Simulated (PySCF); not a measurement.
# C₄H₁₂OSi: one change and its effect

System: C₄H₁₂OSi, SMILES CO[Si](C)(C)C.
Method of run 1: GIAO PBE0/cc-pVDZ NMR shielding, non-relativistic, gas phase (PySCF 2.14.0).

The geometry comes from this level: PBE0-D3(BJ)/def2-SVP. Text and figures count atoms from 1; the logs count them from 0 in places.

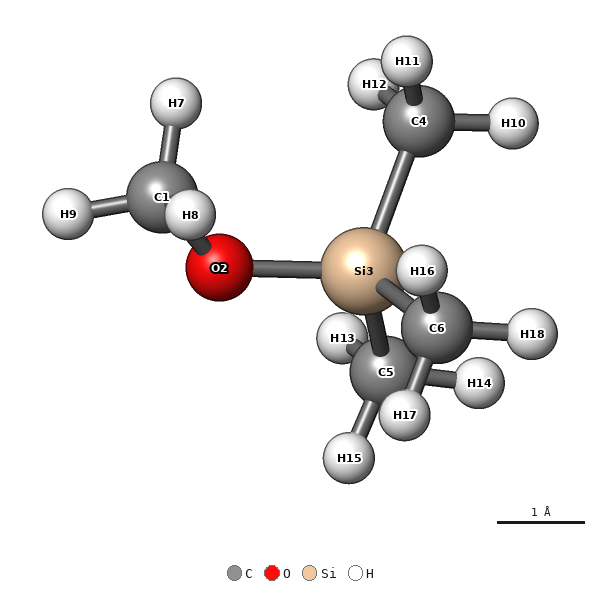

Fig. 1: The structure (ball-and-stick view, seen at a tilt; atoms are numbered from 1 in the order of the input). Bond lengths as drawn: C–H 1.10 to 1.11 Å, C–O 1.39 Å, C–Si 1.87 to 1.88 Å and O–Si 1.68 Å.

**The input, run 1**
```
{"job": {"kind": "nmr", "xc": "PBE0", "basis": "cc-pVDZ", "pop": true}, "charge": 0, "multiplicity": 1}
C      2.342803    -0.211837     0.469991
O      1.048871    -0.407344     0.948693
Si    -0.356222    -0.042912     0.107201
C     -0.342014     1.763788    -0.404885
C     -1.741184    -0.396934     1.307738
C     -0.482227    -1.134225    -1.415515
H      2.559300     0.853242     0.259914
H      2.543106    -0.782247    -0.457624
H      3.064185    -0.552810     1.229795
H     -1.291056     2.035659    -0.894559
H      0.469903     1.980026    -1.117427
H     -0.211798     2.422114     0.468481
H     -1.657158     0.243945     2.198970
H     -2.725461    -0.218208     0.847282
H     -1.704043    -1.445450     1.641604
H      0.353637    -0.958176    -2.111331
H     -0.471557    -2.199597    -1.136553
H     -1.416614    -0.936415    -1.965065
```

The first line tells a small driver script what to run in PySCF; the rest is the geometry in Å.

Hardware: 1 CPU thread, shared host.

**Output (run 1)**
```
coarse grid: 14496 points
cycle   1  E = -523.8940503922  dE =  3.333e-01  |g| = 7.477e-01  |ddm| = 7.251e+00
cycle   2  E = -523.7903710697  dE =  1.037e-01  |g| = 1.045e+00  |ddm| = 2.655e+00
cycle   3  E = -524.0127686953  dE = -2.224e-01  |g| = 1.397e-01  |ddm| = 1.509e+00
cycle   4  E = -524.0168449554  dE = -4.076e-03  |g| = 2.710e-02  |ddm| = 2.362e-01
cycle   5  E = -524.0170279719  dE = -1.830e-04  |g| = 3.534e-03  |ddm| = 4.972e-02
cycle   6  E = -524.0170307805  dE = -2.809e-06  |g| = 1.090e-03  |ddm| = 1.013e-02
final grid: 132432 points
cycle   7  E = -524.0269908513  dE = -1.587e-05  |g| = 1.019e-02  |ddm| = 5.415e-02
cycle   8  E = -524.0269763678  dE =  1.448e-05  |g| = 1.328e-02  |ddm| = 3.558e-02
cycle   9  E = -524.0270149877  dE = -3.862e-05  |g| = 1.642e-03  |ddm| = 1.950e-02
cycle  10  E = -524.0270155532  dE = -5.655e-07  |g| = 5.848e-05  |ddm| = 2.394e-03
cycle  11  E = -524.0270155540  dE = -8.071e-10  |g| = 2.809e-05  |ddm| = 1.757e-04
converged SCF energy = -524.0270155540

GIAO shielding tensors (ppm)
atom      isotropic    diamagn.    paramagn.     s11        s22        s33       span
  0 C      148.191     242.585     -94.393    123.282    126.133    195.159     71.877
  1 O      323.850     391.673     -67.823    273.291    347.601    350.657     77.366
  2 Si     400.403     887.926    -487.523    377.917    392.089    431.203     53.286
  3 C      198.512     248.059     -49.547    191.710    197.737    206.089     14.379
  4 C      196.700     246.580     -49.879    189.435    197.725    202.941     13.505
  5 C      198.680     247.985     -49.306    190.978    198.096    206.964     15.986
  6 H       27.942      30.593      -2.652     23.327     26.287     34.212     10.885
  7 H       27.931      30.633      -2.701     23.349     26.171     34.274     10.925
  8 H       27.741      28.277      -0.536     23.394     25.291     34.539     11.144
  9 H       31.546      30.770       0.776     27.953     28.951     37.735      9.782
 10 H       30.962      31.675      -0.713     27.115     28.988     36.783      9.668
 11 H       31.300      30.862       0.438     27.670     28.240     37.989     10.319
 12 H       31.101      30.039       1.063     27.178     28.605     37.521     10.342
 13 H       31.540      29.888       1.652     27.772     28.884     37.965     10.192
 14 H       31.079      29.988       1.091     27.196     28.562     37.478     10.282
 15 H       30.946      31.589      -0.643     26.970     29.049     36.821      9.851
 16 H       31.342      30.729       0.613     27.614     28.360     38.053     10.439
 17 H       31.577      30.732       0.845     27.906     29.013     37.810      9.904
```

Run 2 used a changed input.

**The two runs side by side**

```csv
quantity,run 1,run 2
outcome,converged,converged
total energy (hartree),−524.027016,−523.155720
HOMO (eV),−7.34,−7.42
LUMO (eV),1.53,1.68
dipole moment (D),1.05,1.47
shielding of C1 (ppm),148.2,139.9
shielding of O2 (ppm),323.8,345.7
shielding of Si3 (ppm),400.4,319.9
shielding of C4 (ppm),198.5,196.0
shielding of C5 (ppm),196.7,192.6
shielding of C6 (ppm),198.7,196.2
shielding of H16 (ppm),30.9,32.6
SCF iterations,11,11
basis functions,148,82
wall time (shared host),14 s,5.8 s
```

What was changed in the input?

The change (lines with − go, lines with + come):
```diff
-"basis": "cc-pVDZ"
+"basis": "pcSseg-0"
```

The total energy of run 2 is 546.7 kcal/mol higher, which measures the change of settings and not a stability. The HOMO goes from −7.34 to −7.42 eV. The LUMO goes from 1.53 to 1.68 eV. The dipole moment goes from 1.05 to 1.47 D. Of all shieldings, the largest change is that of Si3, by −80.5 ppm. The number of SCF iterations is the same. The basis functions go from 148 to 82.

**Output (run 2)**
```
coarse grid: 14496 points
cycle   1  E = -523.0616396002  dE =  2.191e-01  |g| = 6.902e-01  |ddm| = 3.953e+00
cycle   2  E = -522.9793473934  dE =  8.229e-02  |g| = 9.618e-01  |ddm| = 2.419e+00
cycle   3  E = -523.1577046596  dE = -1.784e-01  |g| = 1.113e-01  |ddm| = 1.607e+00
cycle   4  E = -523.1602569772  dE = -2.552e-03  |g| = 2.387e-02  |ddm| = 1.491e-01
cycle   5  E = -523.1603944640  dE = -1.375e-04  |g| = 2.154e-03  |ddm| = 2.573e-02
cycle   6  E = -523.1603956074  dE = -1.143e-06  |g| = 5.964e-04  |ddm| = 4.074e-03
final grid: 132432 points
cycle   7  E = -523.1557106935  dE = -1.798e-05  |g| = 6.049e-03  |ddm| = 2.183e-02
cycle   8  E = -523.1557073286  dE =  3.365e-06  |g| = 7.358e-03  |ddm| = 1.293e-02
cycle   9  E = -523.1557194406  dE = -1.211e-05  |g| = 8.481e-04  |ddm| = 7.588e-03
cycle  10  E = -523.1557195780  dE = -1.374e-07  |g| = 5.332e-05  |ddm| = 1.178e-03
cycle  11  E = -523.1557195786  dE = -6.587e-10  |g| = 2.436e-05  |ddm| = 1.278e-04
converged SCF energy = -523.1557195786

GIAO shielding tensors (ppm)
atom      isotropic    diamagn.    paramagn.     s11        s22        s33       span
  0 C      139.902     242.645    -102.742    112.976    117.355    189.376     76.400
  1 O      345.669     404.174     -58.506    271.613    370.743    394.649    123.036
  2 Si     319.854     876.893    -557.039    294.168    306.414    358.979     64.810
  3 C      196.033     262.885     -66.852    188.541    194.945    204.613     16.072
  4 C      192.583     262.148     -69.565    184.796    193.392    199.560     14.764
  5 C      196.151     262.977     -66.827    187.722    195.183    205.547     17.824
  6 H       29.289      28.652       0.637     24.358     27.577     35.931     11.574
  7 H       29.301      28.666       0.635     24.363     27.537     36.004     11.641
  8 H       28.643      27.571       1.072     23.593     26.106     36.230     12.636
  9 H       32.986      32.380       0.606     28.944     30.374     39.640     10.695
 10 H       32.627      32.622       0.005     28.352     30.816     38.712     10.360
 11 H       32.897      32.342       0.555     28.830     29.760     40.102     11.272
 12 H       32.541      32.095       0.446     28.182     30.107     39.333     11.151
 13 H       33.041      32.137       0.904     28.881     30.396     39.845     10.964
 14 H       32.508      32.071       0.437     28.206     30.045     39.274     11.068
 15 H       32.615      32.605       0.010     28.232     30.865     38.749     10.516
 16 H       32.928      32.352       0.576     28.799     29.851     40.135     11.336
 17 H       33.017      32.392       0.625     28.896     30.447     39.707     10.811
```
